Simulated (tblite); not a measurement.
## C6H14OSi: geometry relaxation (part 1 of 2)

- system: C6H14OSi, SMILES [SiH3][C@@H]1CCCCOC1
- method: GFN2-xTB geometry optimisation, gas phase (tblite 0.8.0)

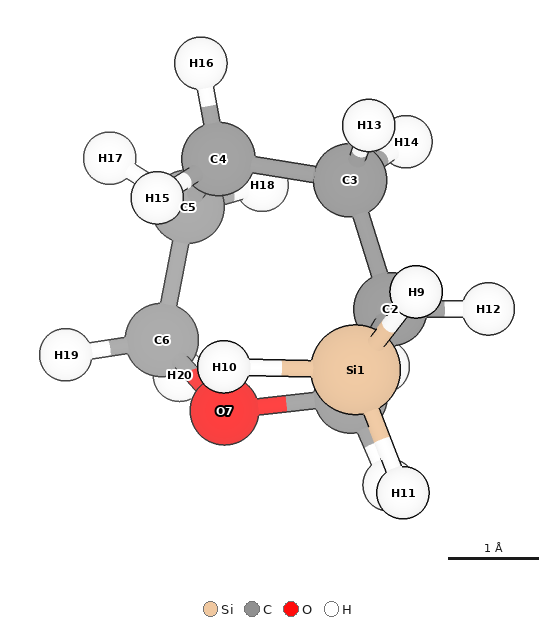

Figure 1. The input geometry (ball-and-stick view, seen at a tilt; atoms are numbered from 1 in the order of the input).

**Key numbers**

| quantity | value |
| --- | --- |
| outcome | converged |
| total energy | −701.6069 eV |
| hardware | 1 CPU thread, shared host |
| wall time | 0.82 s |
| peak memory | 0.19 GiB |

**Input**
```
{"job": {"xc": "GFN2-xTB", "basis": "xTB", "kind": "relax"}, "charge": 0, "multiplicity": 1}
Si     2.435700     0.799800     0.576600
C      1.169800    -0.017400    -0.618000
C      0.059400     0.919200    -1.080400
C     -1.144900     1.112400    -0.149100
C     -2.002100    -0.154800    -0.018800
C     -1.483400    -1.183200     0.967600
O     -0.066100    -1.209700     1.112300
C      0.667500    -1.369300    -0.089100
H      3.051200     1.958400    -0.116100
H      1.758900     1.299100     1.813500
H      3.503000    -0.162500     0.916200
H      1.777800    -0.243700    -1.496400
H      0.461800     1.914900    -1.298700
H     -0.324900     0.542000    -2.045200
H     -0.827400     1.462900     0.849300
H     -1.775700     1.900900    -0.549200
H     -3.020400     0.124100     0.272100
H     -2.097700    -0.626200    -1.014100
H     -1.884800    -0.950900     1.968000
H     -1.833500    -2.182900     0.715800
H      1.505100    -2.026900     0.135600
H      0.060300    -1.886900    -0.852500
```

The first line tells a small driver script what to run in tblite; the rest is the geometry in Å.

Command:
```bash
OMP_NUM_THREADS=1 python <driver script> task.json out
```

**The program's output**
```
step      E/eV     max force
  0    -701.44683    0.951
  1    -701.49409    0.392
  2    -701.50749    0.270
  3    -701.51991    0.282
  4    -701.52771    0.336
  5    -701.53515    0.221
  6    -701.53847    0.128
  7    -701.54099    0.138
  8    -701.54275    0.134
  9    -701.54490    0.119
 10    -701.54736    0.140
 11    -701.55037    0.132
 12    -701.55379    0.170
 13    -701.55733    0.198
 14    -701.56061    0.186
 15    -701.56334    0.127
 16    -701.56513    0.086
 17    -701.56633    0.090
 18    -701.56748    0.092
 19    -701.56880    0.104
 20    -701.57037    0.096
 21    -701.57207    0.107
 22    -701.57376    0.094
 23    -701.57549    0.122
 24    -701.57729    0.124
 25    -701.57902    0.106
 26    -701.58059    0.093
 27    -701.58199    0.076
 28    -701.58319    0.071
 29    -701.58416    0.075
 30    -701.58492    0.063
 31    -701.58560    0.052
 32    -701.58634    0.062
 33    -701.58721    0.075
 34    -701.58819    0.087
 35    -701.58925    0.081
 36    -701.59039    0.073
 37    -701.59177    0.087
 38    -701.59348    0.097
 39    -701.59536    0.104
 40    -701.59706    0.099
 41    -701.59836    0.077
 42    -701.59924    0.063
 43    -701.59990    0.055
 44    -701.60041    0.053
 45    -701.60081    0.045
 46    -701.60116    0.043
 47    -701.60155    0.055
 48    -701.60199    0.053
 49    -701.60245    0.044
 50    -701.60284    0.040
 51    -701.60313    0.036
 52    -701.60313    0.036
 53    -701.60325    0.035
 54    -701.60356    0.028
 55    -701.60366    0.024
 56    -701.60390    0.029
 57    -701.60400    0.024
 58    -701.60410    0.023
 59    -701.60419    0.021
 60    -701.60431    0.020
 61    -701.60442    0.022
 62    -701.60456    0.027
 63    -701.60474    0.028
 64    -701.60492    0.028
 65    -701.60507    0.023
 66    -701.60517    0.022
 67    -701.60526    0.019
 68    -701.60534    0.021
 69    -701.60541    0.018
 70    -701.60546    0.017
 71    -701.60550    0.018
 72    -701.60556    0.018
 73    -701.60561    0.018
 74    -701.60566    0.016
 75    -701.60570    0.013
 76    -701.60574    0.014
 77    -701.60579    0.014
 78    -701.60583    0.015
 79    -701.60587    0.016
 80    -701.60592    0.014
 81    -701.60597    0.016
 82    -701.60601    0.013
 83    -701.60605    0.014
 84    -701.60608    0.015
 85    -701.60611    0.014
 86    -701.60614    0.011
 87    -701.60617    0.013
 88    -701.60620    0.013
 89    -701.60622    0.012
 90    -701.60625    0.010
 91    -701.60627    0.011
 92    -701.60629    0.011
 93    -701.60631    0.010
 94    -701.60634    0.012
 95    -701.60636    0.009
 96    -701.60638    0.010
 97    -701.60640    0.011
 98    -701.60642    0.010
 99    -701.60644    0.008
100    -701.60645    0.010
101    -701.60646    0.009
102    -701.60648    0.010
103    -701.60649    0.010
104    -701.60651    0.010
105    -701.60652    0.011
106    -701.60654    0.010
107    -701.60655    0.010
108    -701.60657    0.009
109    -701.60659    0.011
110    -701.60662    0.013
111    -701.60665    0.011
112    -701.60667    0.011
113    -701.60669    0.012
114    -701.60671    0.012
115    -701.60673    0.010
116    -701.60675    0.009
117    -701.60676    0.007
118    -701.60677    0.010
119    -701.60679    0.011
120    -701.60681    0.011
121    -701.60683    0.011
122    -701.60685    0.011
123    -701.60686    0.009
124    -701.60687    0.008
125    -701.60689    0.008
126    -701.60690    0.008
127    -701.60691    0.008
128    -701.60693    0.007
129    -701.60693    0.005
130    -701.60694    0.005
131    -701.60694    0.004
```

**Trajectory as extended XYZ (Å, eV, eV/Å), 12 frames, from step=0 to step=131**
```
22
Properties=species:S:1:pos:R:3:forces:R:3 step=0 energy=-701.44683
Si    2.4357    0.7998    0.5766   -0.3530   0.2350   0.5800
C     1.1698   -0.0174   -0.6180    0.5500  -0.0240   0.3160
C     0.0594    0.9192   -1.0804   -0.4890   0.1390  -0.4230
C    -1.1449    1.1124   -0.1491    0.2400  -0.2570   0.5390
C    -2.0021   -0.1548   -0.0188   -0.3480   0.1320  -0.8040
C    -1.4834   -1.1832    0.9676    0.5850   0.1880   0.7260
O    -0.0661   -1.2097    1.1123   -0.3460  -0.0880   0.0240
C     0.6675   -1.3693   -0.0891   -0.5510   0.3640  -0.1460
H     3.0512    1.9584   -0.1161   -0.1520  -0.2270   0.0760
H     1.7589    1.2991    1.8135    0.2860  -0.2070  -0.4610
H     3.5030   -0.1625    0.9162   -0.2070   0.1240  -0.0750
H     1.7778   -0.2437   -1.4964   -0.0120  -0.1130  -0.2840
H     0.4618    1.9149   -1.2987    0.1860  -0.1240   0.1040
H    -0.3249    0.5420   -2.0452   -0.0360   0.0320   0.2040
H    -0.8274    1.4629    0.8493    0.0470  -0.3190  -0.3210
H    -1.7757    1.9009   -0.5492   -0.0600   0.1150  -0.2320
H    -3.0204    0.1241    0.2721    0.0930  -0.0210   0.0750
H    -2.0977   -0.6262   -1.0141    0.1170   0.2320   0.2080
H    -1.8848   -0.9509    1.9680    0.3780  -0.0310  -0.1080
H    -1.8335   -2.1829    0.7158   -0.1450  -0.2890  -0.2290
H     1.5051   -2.0269    0.1356    0.2320   0.0120   0.1290
H     0.0603   -1.8869   -0.8525   -0.0150   0.1270   0.1010
22
Properties=species:S:1:pos:R:3:forces:R:3 step=11 energy=-701.55037
Si    2.3790    0.8077    0.6121    0.0590  -0.0310  -0.1000
C     1.1745   -0.0141   -0.6295    0.0440   0.0190  -0.0330
C     0.0516    0.9147   -1.1086    0.0670  -0.0200   0.0180
C    -1.1241    1.0945   -0.1469   -0.0030   0.0090  -0.0420
C    -1.9991   -0.1535   -0.0370   -0.0070  -0.0370   0.0420
C    -1.4585   -1.1712    0.9792   -0.0390  -0.0290   0.0170
O    -0.0613   -1.1908    1.1141    0.0300  -0.0510   0.0060
C     0.6537   -1.3468   -0.0928    0.0280   0.0570  -0.0170
H     2.9947    1.9392   -0.1082   -0.0850  -0.0540   0.0860
H     1.7424    1.2872    1.8331   -0.0410  -0.0160  -0.0060
H     3.4416   -0.1616    0.9208   -0.1060   0.0620   0.0110
H     1.7667   -0.2648   -1.5189    0.0560   0.0230   0.0020
H     0.4897    1.8975   -1.3040   -0.0210  -0.0020  -0.0430
H    -0.3443    0.5407   -2.0607   -0.0020   0.0080   0.0380
H    -0.7751    1.3853    0.8457    0.0460  -0.0180  -0.0580
H    -1.7396    1.9037   -0.5449   -0.0300   0.0800   0.0580
H    -3.0081    0.1175    0.2765   -0.0210   0.0490   0.0180
H    -2.0882   -0.6147   -1.0234    0.0420  -0.0120  -0.0030
H    -1.8165   -0.9398    1.9851   -0.0270   0.0640   0.0110
H    -1.8340   -2.1727    0.7091    0.0510  -0.0250   0.0180
H     1.5132   -1.9885    0.1442   -0.0950  -0.0180  -0.0680
H     0.0314   -1.8501   -0.8459    0.0530  -0.0580   0.0470
22
Properties=species:S:1:pos:R:3:forces:R:3 step=23 energy=-701.57549
Si    2.3129    0.8006    0.6263   -0.1110  -0.0010   0.0500
C     1.1713   -0.0206   -0.6678    0.0030  -0.0150  -0.0340
C     0.0516    0.9032   -1.1555   -0.0200   0.0130   0.0260
C    -1.0824    1.0935   -0.1481   -0.0120  -0.0120   0.0060
C    -1.9710   -0.1468   -0.0292   -0.0140   0.0230  -0.0060
C    -1.4319   -1.1520    0.9983    0.0140   0.0140   0.0140
O    -0.0299   -1.1854    1.0982   -0.0110  -0.0430   0.0170
C     0.6500   -1.3533   -0.1297    0.0020   0.0170   0.0260
H     2.8977    1.9731   -0.0301    0.0410   0.0380  -0.0190
H     1.6216    1.2453    1.8308   -0.0340  -0.0160   0.0270
H     3.3575   -0.1599    0.9735    0.0490  -0.0130   0.0100
H     1.7974   -0.2497   -1.5370    0.0150  -0.0550  -0.0580
H     0.4867    1.8823   -1.3748   -0.0050  -0.0270  -0.0600
H    -0.3735    0.5129   -2.0890    0.0390   0.0270   0.0470
H    -0.6604    1.3321    0.8293   -0.0520   0.0340  -0.0170
H    -1.7016    1.9357   -0.4685    0.0520  -0.0050  -0.0130
H    -2.9769    0.1435    0.2782   -0.0150  -0.0270   0.0070
H    -2.0531   -0.6189   -1.0116   -0.0230   0.0030   0.0280
H    -1.7731   -0.8821    2.0009    0.0320   0.0090   0.0210
H    -1.8128   -2.1601    0.7656   -0.0270   0.0120  -0.0090
H     1.5034   -2.0035    0.0950    0.0080  -0.0260  -0.0710
H     0.0060   -1.8706   -0.8557    0.0710   0.0500   0.0070
22
Properties=species:S:1:pos:R:3:forces:R:3 step=35 energy=-701.58925
Si    2.2567    0.7965    0.6550    0.0550  -0.0010   0.0260
C     1.1770   -0.0285   -0.6864    0.0250  -0.0070  -0.0070
C     0.0539    0.8872   -1.1746    0.0120   0.0030  -0.0190
C    -1.0648    1.1079   -0.1568   -0.0040  -0.0230   0.0020
C    -1.9506   -0.1296   -0.0078   -0.0170  -0.0290   0.0150
C    -1.3987   -1.1327    1.0158   -0.0330  -0.0150   0.0100
O     0.0034   -1.2313    1.0699   -0.0160   0.0190   0.0520
C     0.6571   -1.3686   -0.1741   -0.0100  -0.0250   0.0410
H     2.8525    1.9986    0.0533   -0.0420  -0.0210   0.0050
H     1.4980    1.1809    1.8382   -0.0010   0.0140   0.0450
H     3.3292   -0.1270    1.0259   -0.0040  -0.0200  -0.0010
H     1.8145   -0.2580   -1.5474    0.0310   0.0590  -0.0460
H     0.4883    1.8526   -1.4435    0.0110   0.0330  -0.0030
H    -0.3889    0.4677   -2.0839   -0.0100   0.0030  -0.0430
H    -0.6445    1.3606    0.8162    0.0220   0.0440  -0.0080
H    -1.6722    1.9548   -0.4862   -0.0270  -0.0530  -0.0270
H    -2.9529    0.1541    0.3169   -0.0100   0.0170   0.0200
H    -2.0532   -0.6167   -0.9799   -0.0190   0.0180  -0.0240
H    -1.6913   -0.8358    2.0267    0.0400   0.0220   0.0140
H    -1.8353   -2.1255    0.8158    0.0000  -0.0050  -0.0140
H     1.5090   -2.0316    0.0135    0.0080  -0.0250  -0.0280
H     0.0023   -1.8563   -0.9074   -0.0100  -0.0100  -0.0100
22
Properties=species:S:1:pos:R:3:forces:R:3 step=47 energy=-701.60155
Si    2.1903    0.7666    0.7170   -0.0140  -0.0030   0.0040
C     1.1883   -0.0335   -0.7017   -0.0070   0.0050   0.0090
C     0.0640    0.8706   -1.2091    0.0100  -0.0060  -0.0210
C    -1.0569    1.1164   -0.1990    0.0220   0.0030  -0.0190
C    -1.9302   -0.1171    0.0298    0.0040   0.0080  -0.0140
C    -1.3467   -1.1129    1.0415   -0.0050   0.0050   0.0230
O     0.0515   -1.2765    1.0318    0.0010   0.0000  -0.0210
C     0.6630   -1.3896   -0.2370    0.0030   0.0170  -0.0170
H     2.7373    2.0068    0.1520    0.0220   0.0240   0.0200
H     1.4090    1.0995    1.9038   -0.0010  -0.0090   0.0010
H     3.2828   -0.1299    1.0909    0.0080  -0.0270  -0.0170
H     1.8680   -0.2103   -1.5447   -0.0270  -0.0140   0.0180
H     0.4964    1.8328   -1.4964   -0.0020   0.0020   0.0090
H    -0.3744    0.4301   -2.1117   -0.0080   0.0080  -0.0190
H    -0.6344    1.4461    0.7502   -0.0210   0.0180  -0.0060
H    -1.6895    1.9209   -0.5832    0.0000  -0.0010   0.0050
H    -2.9074    0.1885    0.4099   -0.0010  -0.0070   0.0060
H    -2.1013   -0.6107   -0.9295    0.0150  -0.0230  -0.0090
H    -1.5642   -0.7768    2.0581   -0.0050   0.0250   0.0490
H    -1.8389   -2.0884    0.8965    0.0160  -0.0320  -0.0220
H     1.5051   -2.0776   -0.0997   -0.0070   0.0070  -0.0040
H    -0.0221   -1.8355   -0.9703   -0.0020   0.0020   0.0250
```

Hardware used: one thread of Arm Neoverse V2. The machine was shared with other jobs.
